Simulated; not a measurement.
Te2Mo

```yaml
crystal:
  lattice:
    - [3.52000, 0.00000, 0.00000]
    - [-1.76000, 3.04841, 0.00000]
    - [0.00000, 0.00000, 45.01000]
  atoms:
    - { symbol: Te, position: [0.66667, 0.33333, 0.20165] }
    - { symbol: Mo, position: [0.33333, 0.66667, 0.24184] }
    - { symbol: Te, position: [0.66667, 0.33333, 0.28207] }
    - { symbol: Te, position: [0.33333, 0.66667, 0.35346] }
    - { symbol: Mo, position: [0.66667, 0.33333, 0.39369] }
    - { symbol: Te, position: [0.33333, 0.66667, 0.43388] }
```

Computed without spin polarisation.

Computed with an electronic-structure code, DFT PBE+D3(BJ), scalar-relativistic, plane waves, PAW.

Core electrons are frozen (PAW), and the valence fields are smoothed inside the atomic spheres.

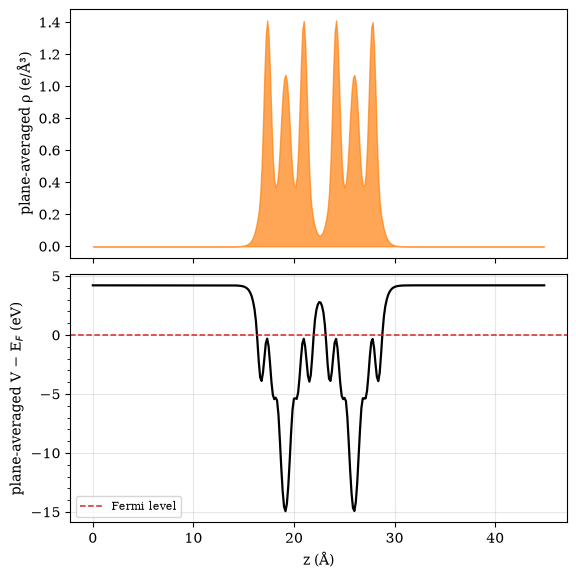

Figure 1. Plane average of the electrostatic potential energy of an electron and of the valence pseudo-density across the slab.

### How far above the Fermi level of the calculation is the vacuum level?

4.2 eV. The slab has a gap, so the Fermi level lies inside it and this isn't a work function in the metallic sense.

### How thick is the slab, and how wide the vacuum?

The outermost nuclei are 10.5 Å apart, in 6 atomic planes; the vacuum between periodic images is 34.6 Å wide.

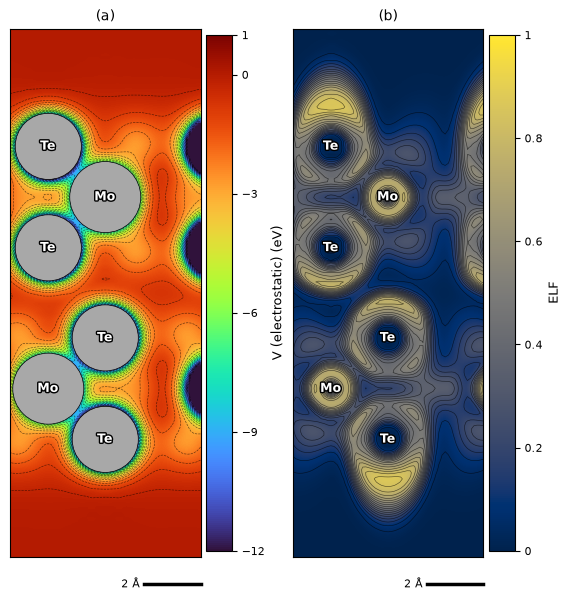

Figure 2. (a) electrostatic potential energy of an electron; (b) electron localisation function on the (110) plane of the calculation cell, a cut from vacuum to vacuum. Grey discs cover the atomic cores in the potential map.

### Interpret the plot.

The plane passes through Te and Mo nuclei. Te–Mo (2.72 Å): the ELF is about 0.55 at the midpoint. The features right at Mo lie inside the PAW spheres, where the map follows smoothed inner orbitals and isn't to be read closely. Outside the cores the potential energy rises away from the atoms and is highest in the vacuum; its zero is arbitrary.

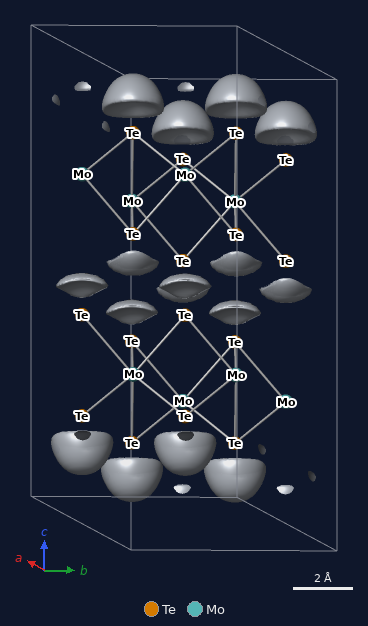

Figure 3. Isosurface of the electron localisation function at 0.7 (grey), seen at an oblique angle. Core shells and regions of very low density are left out. Sticks mark near contacts.

### Describe the localisation domains.

At this value the surface marks out four lobes on Te, pointing away from the bonds (lone pairs), counted in one cell of 6 atoms. Counts are for one cell; the picture repeats the cell along the surface.

Run time: the PBE+D3(BJ) relaxation behind this (6 atoms in its input) needed 41 s on 4 threads of Intel Xeon Platinum 8488C (Sapphire Rapids), with a peak memory of 1.2 GiB. The command was `dft run input.yaml --threads 4 --pin off --max-ram 12288MiB --backend cpu --events-out ev --progress --plain --runs-dir out`. The host was shared with other jobs. The program was a development build.
